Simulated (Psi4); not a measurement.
# B3LYP/jun-cc-pVTZ (density fitting, sweep point 8) run of C3H3N (SMILES [H]/N=C\C#C)

Aim: the vertical ionisation energy of C3H3N at B3LYP/jun-cc-pVTZ (density fitting, sweep point 8), from 2 runs. The job is set up through a Python script.

The calculation is run with Psi4 1.11.

**1. The molecule**

C3H3N has 7 atoms, charge 0, and is taken as a singlet. SMILES: `[H]/N=C\C#C`. Geometry: relaxed at PBE0-D4/def2-TZVP.

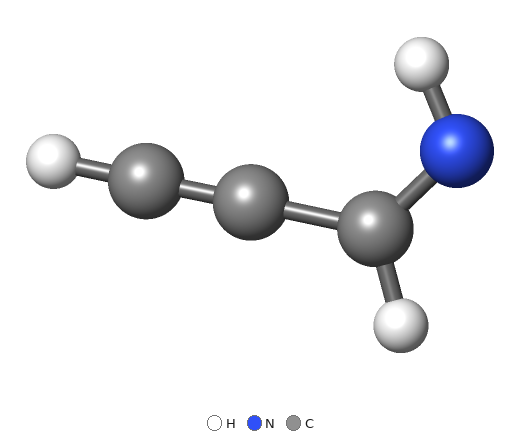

Viewed from a chosen angle; hydrogen white, nitrogen blue, carbon grey.

**2. The energy at B3LYP/jun-cc-pVTZ (density fitting, sweep point 8)**

c3h3n.py reads:

```python
import psi4

psi4.set_memory('1600 MB')
psi4.set_num_threads(1)
psi4.core.set_output_file('psi4.out', False)

m = psi4.geometry("""
H      0.042980    -1.921630     0.276790
N      0.571870    -1.414880     0.988450
C      0.520410    -0.165300     0.774280
C     -0.170650     0.476280    -0.301020
C     -0.748370     1.024920    -1.201350
H      1.046470     0.497080     1.464630
H     -1.262700     1.503530    -2.001770
symmetry c1
""")

psi4.set_options(dict(basis='jun-cc-pVTZ', puream=True, scf_type='df', dft_radial_points=99, dft_spherical_points=590))

E, wfn = psi4.energy("B3LYP", return_wfn=True)
print(f'B3LYP energy: {E:.10f} Eh')
for k, v in sorted(psi4.core.scalar_variables().items()):
    print(f'{k:45s} {v:18.10f}')
```

On the command line:

```console
$ python c3h3n.py
```

psi4.out:

```text
[...]
  Running in c1 symmetry.
[...]
  Nuclear repulsion =   90.646063276904499
[...]
  Multiplicity = 1
[...]
  Nalpha       = 14
  Nbeta        = 14
[...]
    Number of basis functions: 198
[...]
   @DF-RKS iter   1:  -170.49491549113930   -4.38037e-01   4.32159e-03 DIIS/ADIIS
[...]
   @DF-RKS iter   9:  -170.84616502924169   -9.36718e-08   4.89695e-07 DIIS
[...]
    Orbital Energies [Eh]
    ---------------------
    Doubly Occupied:
       1A    -14.329044     2A    -10.253651     3A    -10.204548
       4A    -10.202026     5A     -0.932282     6A     -0.784506
       7A     -0.669740     8A     -0.571166     9A     -0.529738
      10A     -0.462445    11A     -0.385535    12A     -0.316037
      13A     -0.296927    14A     -0.292697
[...]
  @DF-RKS Final Energy:  -170.84616502924169
   => Energetics <=
    Nuclear Repulsion Energy =             90.6460632769044992
    One-Electron Energy =                -408.4284815606068264
    Two-Electron Energy =                 166.5261768677222278
    DFT Exchange-Correlation Energy =     -19.5899236132616004
    Empirical Dispersion Energy =           0.0000000000000000
    VV10 Nonlocal Energy =                  0.0000000000000000
    Total Energy =                       -170.8461650292416891
[...]
 Multipole Moments:
 ------------------------------------------------------------------------------------
     Multipole            Electronic (a.u.)      Nuclear  (a.u.)        Total (a.u.)
 ------------------------------------------------------------------------------------
 L = 1.  Multiply by 2.5417464519 to convert [e a0] to [Debye]
 Dipole X            :         -0.0554200           -0.3256763           -0.3810963
 Dipole Y            :          0.2662494            0.2743082            0.5405576
 Dipole Z            :         -0.1103261           -0.5034779           -0.6138040
 Magnitude           :                                                    0.9023260
[...]
```

The script printed:

```text
B3LYP energy: -170.8461650292 Eh
CURRENT ENERGY                                   -170.8461650292
CURRENT REFERENCE ENERGY                         -170.8461650292
DD SOLVATION ENERGY                                 0.0000000000
DFT FUNCTIONAL TOTAL ENERGY                      -170.8461650292
DFT TOTAL ENERGY                                 -170.8461650292
DFT VV10 ENERGY                                     0.0000000000
DFT XC ENERGY                                     -19.5899236133
GRID ELECTRONS ALPHA                               13.9999999752
GRID ELECTRONS BETA                                13.9999999752
GRID ELECTRONS TOTAL                               27.9999999504
NUCLEAR REPULSION ENERGY                           90.6460632769
ONE-ELECTRON ENERGY                              -408.4284815606
PCM POLARIZATION ENERGY                             0.0000000000
PE ENERGY                                           0.0000000000
SCF ITERATION ENERGY                             -170.8461650292
SCF ITERATIONS                                      9.0000000000
SCF TOTAL ENERGY                                 -170.8461650292
TWO-ELECTRON ENERGY                               166.5261768677
XC GRID RADIAL POINTS                              99.0000000000
XC GRID SPHERICAL POINTS                          590.0000000000
XC GRID TOTAL POINTS                           394068.0000000000
```

Run time: 41 s. Hardware: 1 thread of Intel Xeon at 2.70GHz, shared host; peak memory 1.3 GiB.

**3. The doublet cation at the same level**

calc.py reads:

```python
import psi4

psi4.set_memory(1600000000)
psi4.set_num_threads(1)
psi4.core.set_output_file('output.dat', False)

m = psi4.geometry("""
1 2
H      0.042980    -1.921630     0.276790
N      0.571870    -1.414880     0.988450
C      0.520410    -0.165300     0.774280
C     -0.170650     0.476280    -0.301020
C     -0.748370     1.024920    -1.201350
H      1.046470     0.497080     1.464630
H     -1.262700     1.503530    -2.001770
units angstrom
symmetry c1
""")

psi4.set_options({
    'reference': 'uks',
    'puream': True,
    'scf_type': 'df',
    'dft_radial_points': 99,
    'dft_spherical_points': 590,
    'maxiter': 100,
})

e_tot = psi4.energy("b3lyp/jun-cc-pVTZ")
print(f'b3lyp/jun-cc-pVTZ energy: {e_tot:.10f} Eh')
for k, v in sorted(psi4.core.scalar_variables().items()):
    print(f'{k:45s} {v:18.10f}')
```

On the command line:

```console
$ python calc.py
```

output.dat:

```text
[...]
  Running in c1 symmetry.
[...]
  Nuclear repulsion =   90.646063276904499
[...]
  Multiplicity = 2
[...]
  Nalpha       = 14
  Nbeta        = 13
[...]
    Number of basis functions: 198
[...]
   @DF-UKS iter   1:  -170.23963527654323   -1.82757e-01   3.33362e-03 DIIS/ADIIS
[...]
   @DF-UKS iter  12:  -170.46142196769529   -5.98835e-07   9.56303e-07 DIIS
[...]
   @S^2 Observed:                7.615179604E-01
[...]
    Orbital Energies [Eh]
    ---------------------
    Alpha Occupied:
       1A    -14.669485     2A    -10.531228     3A    -10.466151
       4A    -10.458537     5A     -1.235430     6A     -1.041456
       7A     -0.934480     8A     -0.843381     9A     -0.769612
      10A     -0.745329    11A     -0.658191    12A     -0.633840
      13A     -0.561001    14A     -0.553033
    Alpha Virtual:
      15A     -0.327632    16A     -0.230361    17A     -0.169757
      18A     -0.154361    19A     -0.143090    20A     -0.122333
      21A     -0.105788    22A     -0.103978    23A     -0.088526
      24A     -0.074363    25A     -0.063248    26A     -0.058567
[...]
  @DF-UKS Final Energy:  -170.46142196769529
   => Energetics <=
    Nuclear Repulsion Energy =             90.6460632769044992
    One-Electron Energy =                -400.9008346471529194
    Two-Electron Energy =                 159.1106371268697615
    DFT Exchange-Correlation Energy =     -19.3172877243166425
    Empirical Dispersion Energy =           0.0000000000000000
    VV10 Nonlocal Energy =                  0.0000000000000000
    Total Energy =                       -170.4614219676952871
[...]
 Multipole Moments:
 ------------------------------------------------------------------------------------
     Multipole            Electronic (a.u.)      Nuclear  (a.u.)        Total (a.u.)
 ------------------------------------------------------------------------------------
 L = 1.  Multiply by 2.5417464519 to convert [e a0] to [Debye]
 Dipole X            :          0.1175338           -0.3256763           -0.2081425
 Dipole Y            :         -0.2541309            0.2743082            0.0201773
 Dipole Z            :          0.1989723           -0.5034779           -0.3045055
 Magnitude           :                                                    0.3693968
[...]
```

The script printed:

```text
b3lyp/jun-cc-pVTZ energy: -170.4614219677 Eh
CURRENT ENERGY                                   -170.4614219677
CURRENT REFERENCE ENERGY                         -170.4614219677
DD SOLVATION ENERGY                                 0.0000000000
DFT FUNCTIONAL TOTAL ENERGY                      -170.4614219677
DFT TOTAL ENERGY                                 -170.4614219677
DFT VV10 ENERGY                                     0.0000000000
DFT XC ENERGY                                     -19.3172877243
GRID ELECTRONS ALPHA                               13.9999999783
GRID ELECTRONS BETA                                12.9999999687
GRID ELECTRONS TOTAL                               26.9999999470
NUCLEAR REPULSION ENERGY                           90.6460632769
ONE-ELECTRON ENERGY                              -400.9008346472
PCM POLARIZATION ENERGY                             0.0000000000
PE ENERGY                                           0.0000000000
SCF ITERATION ENERGY                             -170.4614219677
SCF ITERATIONS                                     12.0000000000
SCF TOTAL ENERGY                                 -170.4614219677
TWO-ELECTRON ENERGY                               159.1106371269
XC GRID RADIAL POINTS                              99.0000000000
XC GRID SPHERICAL POINTS                          590.0000000000
XC GRID TOTAL POINTS                           394068.0000000000
```

It took 1.8 min on 1 thread of Intel Xeon at 2.70GHz, shared host; peak memory 1.3 GiB.

**4. What came out**

At B3LYP/jun-cc-pVTZ (density fitting, sweep point 8):

| quantity | value |
| --- | --- |
| singlet C3H3N: total energy | -170.84617 Eh |
| singlet C3H3N: dipole moment | 2.29 D |
| singlet C3H3N: HOMO energy | -7.96 eV |
| singlet C3H3N: LUMO energy | -1.89 eV |
| singlet C3H3N: HOMO–LUMO gap | 6.08 eV |
| doublet cation: total energy | -170.46142 Eh |
| doublet cation: HOMO energy (highest over α and β) | -14.71 eV |
| doublet cation: LUMO energy (lowest over α and β) | -12.98 eV |
| doublet cation: ⟨S²⟩ | 0.762 |
| vertical ionisation energy (to the doublet cation) | 10.469 eV |

Removing an electron at fixed nuclei costs 10.47 eV (1010 kJ/mol). −ε(HOMO) before ionisation, 7.96 eV, is 2.50 eV below this ionisation energy.
